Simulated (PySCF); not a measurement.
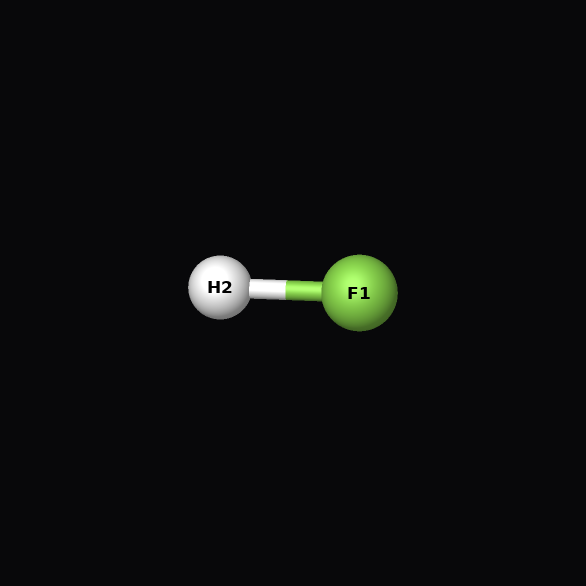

The geometry was computed by an optimisation with PBE0-D3(BJ)/def2-SVP. No frequency run is at hand to confirm it as a minimum. Level of theory: delta-SCF UKS TPSS, pcX-2 on the ionised atom, pcseg-1 elsewhere, spin-free X2C (PySCF 2.14.0).

Give the core-electron binding energies (to vacuum) of F1 1s.

```json
{"atom": "F1", "level": "1s", "binding energy (eV)": "694.0"}
```

The PySCF run behind this (2 atoms in its input) took 0.82 s of wall time on one thread of Arm Neoverse N1, with a peak memory of 0.23 GiB. The host was shared, so the time is rough.
